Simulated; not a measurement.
**Molecular dynamics, with input and output: CH$_{8}$BNS (part 3 of 3)**

Continued. System: CH$_{8}$BNS. Method: RKS B3LYP-D4/6-31G*. It belongs to a series of runs on one base structure; here: dynamics from the highest image of the converged band.

Geometry of the input (Å):
```
B  0.0098  0.2914  0.0832
H  -0.1753  -0.3336  1.2311
N  1.3976  0.0142  -0.3129
H  1.6046  -0.9780  -0.3964
H  1.6454  0.4578  -1.1943
C  -1.3300  0.1330  -0.7610
H  -1.4671  -0.9106  -1.0738
H  -2.2348  0.4342  -0.2185
H  -1.2773  0.7436  -1.6717
S  -0.0507  2.2559  0.8997
H  1.2578  2.2785  1.2324
H  -0.1500  0.6787  1.4446
```

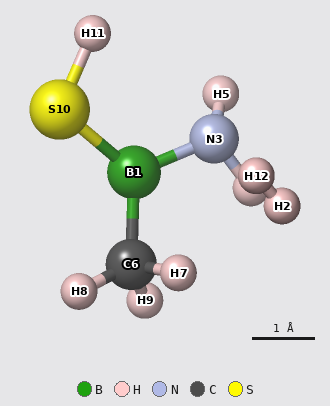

The geometry at step 100 of the log (ball-and-stick view, seen at a tilt; atoms are numbered from 1 in the order of the input).

```
Total energy: -14170.61685334 eV, -520.7605641712 hartree
Atom 0 at     0.055995     0.721605    -0.017341 Å, force     0.142265    -1.564477    -2.861544 eV/Å
Atom 1 at    -0.212805    -5.449896     4.807321 Å, force     0.029078     0.031090     0.073525 eV/Å
Atom 2 at     1.303018     0.188403    -0.469413 Å, force     1.341783     0.936891     2.363008 eV/Å
Atom 3 at     1.409592    -0.520069    -1.154014 Å, force    -0.230217    -0.856191    -0.525969 eV/Å
Atom 4 at     2.218858     0.350445     0.049478 Å, force    -1.717872    -0.074661    -1.061164 eV/Å
Atom 5 at    -1.306684     0.299649    -0.776824 Å, force    -0.558610    -0.084263     0.795864 eV/Å
Atom 6 at    -2.170472    -0.061080    -0.155807 Å, force     0.814766     0.132007    -0.200383 eV/Å
Atom 7 at    -1.678603     1.225287    -1.220015 Å, force    -0.120948     0.114450    -0.198883 eV/Å
Atom 8 at    -1.188682    -0.404064    -1.600073 Å, force     0.216057    -0.297080    -0.019720 eV/Å
Atom 9 at    -0.048999     2.280859     0.769606 Å, force     0.205298     1.703658     1.516097 eV/Å
Atom 10 at     1.269555     2.596287     0.753367 Å, force    -0.092534    -0.010465     0.192818 eV/Å
Atom 11 at     0.042697    -5.178153     5.452336 Å, force    -0.029065    -0.030961    -0.073649 eV/Å
Dipole moment:     0.436178    -0.299715    -0.147949 e Å
```

### Trajectory as extended XYZ (Å, eV, eV/Å), 17 of the 201 frames kept, from step=0 to step=200
```
12
Properties=species:S:1:pos:R:3:forces:R:3 step=0 time_fs=0.0 energy=-14169.03243 temperature=300.0
B     0.0098    0.2914    0.0832    0.0000   0.0024  -0.0026
H    -0.1753   -0.3336    1.2311   -0.0007  -0.0015   0.0020
N     1.3976    0.0142   -0.3129    0.0033  -0.0023   0.0025
H     1.6046   -0.9780   -0.3964    0.0000   0.0000  -0.0010
H     1.6454    0.4578   -1.1943   -0.0015   0.0012  -0.0016
C    -1.3300    0.1330   -0.7610   -0.0011   0.0001  -0.0002
H    -1.4671   -0.9106   -1.0738    0.0005   0.0004   0.0003
H    -2.2348    0.4342   -0.2185    0.0005  -0.0003  -0.0003
H    -1.2773    0.7436   -1.6717   -0.0002   0.0002  -0.0002
S    -0.0507    2.2559    0.8997    0.0004  -0.0026  -0.0002
H     1.2578    2.2785    1.2324   -0.0003   0.0001  -0.0003
H    -0.1500    0.6787    1.4446   -0.0009   0.0024   0.0015
12
Properties=species:S:1:pos:R:3:forces:R:3 step=12 time_fs=6.0 energy=-14168.84087 temperature=152.5
B     0.0472    0.2858    0.0642   -2.6386   1.1381   0.4617
H    -0.2546   -0.3196    1.2801    0.2680  -0.3059  -0.1697
N     1.3571    0.0016   -0.3248    1.8803   0.5833  -1.0171
H     1.6648   -0.9462   -0.3400    0.2070  -0.7939  -0.0658
H     1.5780    0.4545   -1.2258    0.0243  -0.3518   0.6072
C    -1.3088    0.1301   -0.7779   -0.4461  -0.7868   0.3852
H    -1.4983   -0.9462   -0.9268    0.3012  -0.0328  -0.3747
H    -2.2466    0.4172   -0.2745    0.3198   0.5259   0.0096
H    -1.2701    0.6094   -1.7696    0.0752  -0.0136   0.2737
S    -0.0504    2.2702    0.9157    0.3305   0.0179  -0.1469
H     1.2778    2.3392    1.2073   -0.2756  -0.0446  -0.0079
H    -0.1495    0.5796    1.4644   -0.0460   0.0643   0.0446
12
Properties=species:S:1:pos:R:3:forces:R:3 step=25 time_fs=12.5 energy=-14168.93873 temperature=228.1
B     0.0111    0.3159    0.0584    0.0694   0.9251   0.1366
H    -0.2483   -0.3885    1.2767    0.1553   0.1010   0.0020
N     1.3572   -0.0166   -0.3490    0.5764  -0.8510   0.8545
H     1.7298   -0.9774   -0.2984   -0.4888   0.7233  -0.1412
H     1.5662    0.4099   -1.2292    0.3564   0.1278  -0.6100
C    -1.2977    0.1043   -0.7849   -0.3750  -0.9885   0.2801
H    -1.4520   -1.0000   -0.8777   -0.1898   0.5903   0.0105
H    -2.1773    0.5593   -0.3263   -0.2483  -0.0922  -0.0051
H    -1.2272    0.4790   -1.8074    0.2441   0.2335  -0.0568
S    -0.0487    2.2852    0.9308   -0.0625  -0.2864  -0.3621
H     1.2736    2.3907    1.1886   -0.0239  -0.1503   0.0033
H    -0.1635    0.4752    1.4897   -0.0133  -0.3327  -0.1118
12
Properties=species:S:1:pos:R:3:forces:R:3 step=38 time_fs=19.0 energy=-14169.00297 temperature=277.9
B    -0.0253    0.3833    0.0563    2.2022   0.8307  -0.4374
H    -0.1853   -0.4777    1.2697   -0.0538  -0.6542   0.0142
N     1.3723   -0.0339   -0.3650   -0.7116   0.0863   1.0851
H     1.7067   -0.9982   -0.2924   -0.4800   0.3107  -0.0259
H     1.6310    0.3331   -1.2662    0.0289   0.1687  -0.2789
C    -1.3008    0.0629   -0.7830   -0.2100   1.5448   0.0586
H    -1.4884   -0.9878   -0.8512   -0.4836  -0.8464   0.0466
H    -2.1507    0.6585   -0.4066   -0.1803  -0.5876  -0.2232
H    -1.1032    0.4146   -1.8110   -0.0091  -0.0086   0.2133
S    -0.0483    2.2964    0.9408   -0.2217  -0.7684  -0.7813
H     1.2763    2.3850    1.1765    0.0452  -0.1750  -0.0245
H    -0.1797    0.2753    1.5011    0.0738   0.0991   0.3534
12
Properties=species:S:1:pos:R:3:forces:R:3 step=50 time_fs=25.0 energy=-14169.26781 temperature=483.0
B     0.0040    0.4712    0.0415    0.6209   0.5369  -0.6314
H    -0.1396   -0.6769    1.2991   -0.0704  -0.0868   0.3405
N     1.3697   -0.0374   -0.3611   -0.4589   1.6937  -0.1204
H     1.5629   -1.0128   -0.2931   -0.1405  -0.9016   0.0247
H     1.6822    0.2747   -1.2991   -0.3768  -0.0649   0.8624
C    -1.3101    0.0457   -0.7783   -0.0466  -0.1957   0.4360
H    -1.6239   -1.0371   -0.8034    0.7282   0.8080  -0.0219
H    -2.2189    0.5999   -0.5324   -0.0304   0.2063   0.0563
H    -0.9892    0.3585   -1.7810   -0.3625  -0.2034  -0.2482
S    -0.0498    2.2982    0.9417    0.1807  -1.4003  -0.9936
H     1.2868    2.3201    1.1573   -0.1054   0.0155   0.0220
H    -0.1712    0.0314    1.5925    0.0616  -0.4078   0.2738
12
Properties=species:S:1:pos:R:3:forces:R:3 step=62 time_fs=31.0 energy=-14169.70099 temperature=817.9
B     0.0521    0.5772    0.0064   -1.3553   0.4504  -0.8468
H    -0.1158   -0.9576    1.4189   -0.0934   0.1950   0.5868
N     1.3547   -0.0237   -0.3434   -0.5294  -0.7209   1.2456
H     1.3221   -1.0654   -0.3121   -0.0218   1.0054  -0.3257
H     1.6851    0.2561   -1.2486    0.3192   0.2603  -0.4444
C    -1.3180    0.0400   -0.7636    0.8862   1.5310   0.0371
H    -1.5861   -1.0002   -0.7512    0.3038  -0.8763   0.2905
H    -2.2713    0.5779   -0.6425    0.3440   0.2051   0.3025
H    -0.9901    0.2420   -1.8023   -0.2788  -0.0731  -0.0115
S    -0.0502    2.2850    0.9318    0.5956  -1.5842  -0.9708
H     1.2900    2.2651    1.1518   -0.1808   0.2290   0.1056
H    -0.1454   -0.3015    1.7972    0.0106  -0.6216   0.0311
12
Properties=species:S:1:pos:R:3:forces:R:3 step=75 time_fs=37.5 energy=-14170.22212 temperature=1220.6
B     0.0614    0.7048   -0.0614   -1.1493  -0.7776  -0.6742
H    -0.1163   -1.3414    1.6724   -0.0262   0.1393   0.2965
N     1.3282   -0.0073   -0.3037   -0.9178  -0.2778   0.3787
H     1.0429   -0.9893   -0.4459    0.4252   0.3833  -0.1521
H     1.7390    0.2872   -1.1805    0.4595   0.2277  -0.0973
C    -1.2994    0.0627   -0.7459    1.0267   0.1963  -0.3499
H    -1.4083   -1.0415   -0.5919   -0.1713   0.8032   0.4008
H    -2.2425    0.6188   -0.6442    0.0770  -0.3663   0.4110
H    -1.0868    0.0916   -1.8371    0.0372   0.1870   0.2009
S    -0.0457    2.2529    0.9095    0.4065  -0.3605  -0.3786
H     1.2810    2.2846    1.1947   -0.1552   0.1272   0.0561
H    -0.1181   -0.7393    2.1181   -0.0122  -0.2816  -0.0920
12
Properties=species:S:1:pos:R:3:forces:R:3 step=88 time_fs=44.0 energy=-14170.36876 temperature=1334.3
B     0.0336    0.8039   -0.1541    0.9241  -1.7546  -0.1443
H    -0.1277   -1.7614    1.9858   -0.0058  -0.1151  -0.0610
N     1.2801    0.0105   -0.2630    0.0165   1.2877  -1.3194
H     0.9234   -0.8482   -0.6403    0.2866  -0.9478  -0.3354
H     1.9141    0.3679   -1.0201   -0.3378  -0.1834   1.2138
C    -1.2497    0.1003   -0.7372   -0.2432  -0.0137   0.6188
H    -1.2711   -0.9115   -0.2735   -0.0625   0.2839  -0.3808
H    -2.2023    0.5669   -0.4985   -0.2483   0.1578  -0.0104
H    -1.1774   -0.0046   -1.8228    0.0001  -0.1482  -0.1047
S    -0.0378    2.2172    0.8828   -0.4133   1.5190   0.5159
H     1.2520    2.3429    1.2579    0.0842  -0.1873  -0.0758
H    -0.0964   -1.2055    2.4713   -0.0007   0.1018   0.0833
12
Properties=species:S:1:pos:R:3:forces:R:3 step=100 time_fs=50.0 energy=-14170.37587 temperature=1339.8
B     0.0342    0.8420   -0.2433    1.7458  -0.8690   0.8478
H    -0.1384   -2.1557    2.2885   -0.0431  -0.3974  -0.3861
N     1.2222    0.0363   -0.2533    0.1664  -0.8119  -2.0738
H     0.9994   -0.7958   -0.8453    0.7297   0.6379   0.5642
H     2.0894    0.4456   -0.6122   -0.1103  -0.1020   0.5674
C    -1.2152    0.1403   -0.7172   -2.3670  -0.4174  -0.0162
H    -1.1749   -0.7516   -0.0839    0.1094  -0.6606  -0.3872
H    -2.1873    0.5385   -0.3769    0.2263   0.4129  -0.5408
H    -1.2610   -0.1248   -1.7896    0.0144  -0.0523   0.4305
S    -0.0343    2.1997    0.8629   -0.5125   2.1375   0.7941
H     1.2410    2.3419    1.2956   -0.0007  -0.2825  -0.1769
H    -0.0794   -1.6372    2.7964    0.0415   0.4048   0.3769
12
Properties=species:S:1:pos:R:3:forces:R:3 step=112 time_fs=56.0 energy=-14170.53770 temperature=1464.5
B     0.0791    0.8527   -0.3077   -1.1087   0.1279   0.9876
H    -0.1492   -2.5570    2.5864   -0.0223  -0.1364  -0.1511
N     1.1835    0.0561   -0.2846    3.7351  -0.4793  -0.7563
H     1.2744   -0.6912   -0.9690    0.0401   0.0018   0.1969
H     2.1137    0.4422   -0.0224   -0.9452  -0.5726  -0.2548
C    -1.2358    0.1646   -0.6931   -0.5719  -1.3626   0.1234
H    -1.0716   -0.7284   -0.0330   -0.7536   0.4259  -0.3135
H    -2.1576    0.6480   -0.3946   -0.2781   0.1716  -0.0271
H    -1.3414   -0.2670   -1.6853    0.0138   0.1773  -0.4280
S    -0.0364    2.2040    0.8510    0.0692   1.5125   0.5780
H     1.2530    2.2596    1.2850   -0.2008  -0.0089  -0.0981
H    -0.0630   -2.0600    3.1241    0.0223   0.1427   0.1429
12
Properties=species:S:1:pos:R:3:forces:R:3 step=125 time_fs=62.5 energy=-14170.33558 temperature=1308.8
B     0.0949    0.8613   -0.3438   -1.4644  -1.1257   0.6313
H    -0.1607   -2.9904    2.9083    0.0347   0.1388   0.1625
N     1.2353    0.0684   -0.3395    1.9205   1.1655   2.2276
H     1.5853   -0.5707   -1.0105    0.0775  -0.7784  -0.4508
H     1.8218    0.2163    0.5254   -0.1851  -0.4295  -1.9001
C    -1.2857    0.1617   -0.6752   -0.1940   0.7991  -1.5578
H    -1.2018   -0.6731   -0.0088   -0.4348  -0.5097   0.8627
H    -2.1595    0.7916   -0.4583    0.0038  -0.3491  -0.0409
H    -1.4172   -0.3279   -1.6548    0.0827   0.4018  -0.0562
S    -0.0399    2.2267    0.8445    0.2656   0.5089   0.2513
H     1.2514    2.1670    1.2553   -0.0720   0.3131   0.0371
H    -0.0455   -2.5169    3.4769   -0.0344  -0.1350  -0.1667
12
Properties=species:S:1:pos:R:3:forces:R:3 step=138 time_fs=69.0 energy=-14170.14721 temperature=1163.0
B     0.0620    0.8308   -0.3532    0.5505  -1.5616   1.0646
H    -0.1716   -3.4207    3.2316    0.0937   0.2905   0.3862
N     1.3405    0.0945   -0.3664   -0.5620   0.8113   0.0847
H     1.8032   -0.5351   -1.0222   -0.9337   0.1053   0.0522
H     1.5724   -0.1365    0.5900    0.6917   0.1772   0.0137
C    -1.3410    0.1653   -0.6875   -0.6134   0.3165   0.2549
H    -1.5053   -0.6089    0.1313    0.4298   0.5258  -1.0519
H    -2.1895    0.8537   -0.5399    0.1572   0.0301  -0.1974
H    -1.4642   -0.2798   -1.6808    0.1194  -0.2879   0.1277
S    -0.0411    2.2559    0.8407    0.0813  -0.3508  -0.2970
H     1.2460    2.1897    1.2414    0.0788   0.2317  -0.0491
H    -0.0285   -2.9754    3.8267   -0.0934  -0.2882  -0.3887
12
Properties=species:S:1:pos:R:3:forces:R:3 step=150 time_fs=75.0 energy=-14170.14738 temperature=1162.8
B     0.0444    0.7551   -0.3272    0.9629  -0.0785   1.3922
H    -0.1802   -3.8136    3.5349    0.0831   0.2049   0.3042
N     1.4254    0.1393   -0.3739   -1.1803  -0.1667  -0.4012
H     1.7431   -0.5403   -1.0869   -0.9120   0.5299   0.1206
H     1.5498   -0.3634    0.5036    0.3185   0.4238   0.2851
C    -1.4020    0.1850   -0.7058    0.5951   0.9543  -0.8778
H    -1.6939   -0.4986    0.0717    0.0946  -0.7985   0.4849
H    -2.1952    0.9347   -0.6722    0.0638   0.3417  -0.1475
H    -1.4690   -0.3115   -1.6764    0.0479  -0.2440  -0.0217
S    -0.0411    2.2792    0.8342    0.0740  -1.0131  -0.6676
H     1.2601    2.2954    1.2104   -0.0646   0.0499  -0.1656
H    -0.0141   -3.4022    4.1438   -0.0829  -0.2037  -0.3057
12
Properties=species:S:1:pos:R:3:forces:R:3 step=162 time_fs=81.0 energy=-14170.08159 temperature=1112.2
B     0.0545    0.6779   -0.2578    0.1831   1.7761   1.1857
H    -0.1868   -4.2029    3.8447   -0.0573  -0.1156  -0.1881
N     1.4764    0.1843   -0.3824   -2.3349  -0.8565   0.3946
H     1.4582   -0.4541   -1.1723    0.3687  -0.3796  -0.2717
H     1.6375   -0.4415    0.4416    0.2046   0.8106  -0.5920
C    -1.4513    0.2218   -0.7392    1.3443  -0.7491   0.0413
H    -1.8111   -0.5073    0.0364    0.0288   0.7782  -0.2707
H    -2.1488    1.0777   -0.8499    0.3211  -0.5476   0.1723
H    -1.4543   -0.4020   -1.6559    0.0191   0.4633   0.0746
S    -0.0411    2.2921    0.8206    0.0627  -1.2082  -0.5592
H     1.2758    2.4143    1.1351   -0.1975  -0.0879  -0.1739
H    -0.0018   -3.8321    4.4538    0.0574   0.1163   0.1871
12
Properties=species:S:1:pos:R:3:forces:R:3 step=175 time_fs=87.5 energy=-14170.09328 temperature=1121.2
B     0.0718    0.6547   -0.1437   -0.5457   1.9493  -0.1190
H    -0.1944   -4.6276    4.1774   -0.1499  -0.2419  -0.4455
N     1.4661    0.2122   -0.4038   -2.8409  -0.6380  -1.2572
H     1.2718   -0.3889   -1.2249    1.0050  -0.2186   0.4616
H     1.8477   -0.3593    0.3347    0.4153  -0.1090   0.2668
C    -1.4533    0.2461   -0.7761    2.2240  -0.5664   1.2104
H    -1.9710   -0.3508   -0.0015    0.0117   0.2455  -0.1326
H    -2.0372    1.1258   -0.9940   -0.2320   0.4376  -0.0038
H    -1.4233   -0.3853   -1.6578    0.1510  -0.1779  -0.3760
S    -0.0422    2.2916    0.7993   -0.0679  -0.7703  -0.0025
H     1.2792    2.5235    0.9969   -0.1207  -0.1525  -0.0472
H     0.0122   -4.2946    4.7922    0.1499   0.2423   0.4449
12
Properties=species:S:1:pos:R:3:forces:R:3 step=188 time_fs=94.0 energy=-14170.32805 temperature=1302.7
B     0.0709    0.6960   -0.0380   -0.4607  -0.5526  -2.5238
H    -0.2028   -5.0541    4.5077   -0.1546  -0.2010  -0.4204
N     1.3889    0.2167   -0.4398   -0.5491  -1.5538  -0.3646
H     1.3950   -0.4653   -1.2157   -0.4376   0.3940   0.4195
H     2.1030   -0.1551    0.1888   -0.2013   0.8977   0.2856
C    -1.3917    0.2623   -0.7865    0.9338   1.1446   0.2021
H    -2.1128   -0.1366   -0.0715    0.0820  -0.5849   0.1310
H    -1.9142    1.1952   -1.1089    0.5264  -0.3261   0.0542
H    -1.3387   -0.3667   -1.7000    0.1887  -0.0260   0.6599
S    -0.0451    2.2824    0.7781   -0.1567   0.6761   1.0248
H     1.2691    2.5740    0.8553    0.0746  -0.0694   0.1115
H     0.0269   -4.7552    5.1328    0.1546   0.2013   0.4201
12
Properties=species:S:1:pos:R:3:forces:R:3 step=200 time_fs=100.0 energy=-14170.61654 temperature=1525.7
B     0.0560    0.7216   -0.0173    0.1423  -1.5645  -2.8615
H    -0.2128   -5.4499    4.8073    0.0291   0.0311   0.0735
N     1.3030    0.1884   -0.4694    1.3418   0.9369   2.3630
H     1.4096   -0.5201   -1.1540   -0.2302  -0.8562  -0.5260
H     2.2189    0.3504    0.0495   -1.7179  -0.0747  -1.0612
C    -1.3067    0.2996   -0.7768   -0.5586  -0.0843   0.7959
H    -2.1705   -0.0611   -0.1558    0.8148   0.1320  -0.2004
H    -1.6786    1.2253   -1.2200   -0.1209   0.1144  -0.1989
H    -1.1887   -0.4041   -1.6001    0.2161  -0.2971  -0.0197
S    -0.0490    2.2809    0.7696    0.2053   1.7037   1.5161
H     1.2696    2.5963    0.7534   -0.0925  -0.0105   0.1928
H     0.0427   -5.1782    5.4523   -0.0291  -0.0310  -0.0736
```

### Summary

```json
{"quantity": "outcome", "value": "finished"}
{"quantity": "mean temperature over the second half", "value": "1250 K"}
{"quantity": "trajectory", "value": "200 steps, 100 fs"}
{"quantity": "ensemble", "value": "nve"}
{"quantity": "temperature in the input", "value": "300.0 K"}
{"quantity": "time step", "value": "0.5 fs"}
{"quantity": "potential energy (last step)", "value": "−14170.6169 eV"}
{"quantity": "mean-field energy (last step)", "value": "−14170.3110 eV"}
{"quantity": "largest force (length of the vector) (last step)", "value": "3.264 eV/Å"}
{"quantity": "wall time", "value": "6.8 min (CPU time 13 min)"}
{"quantity": "peak memory", "value": "0.16 GiB"}
```

### Remarks

So short a trajectory is not equilibrated.

Hardware: 2 threads of Arm Neoverse V1. The host was shared with other jobs. The program was a development build.
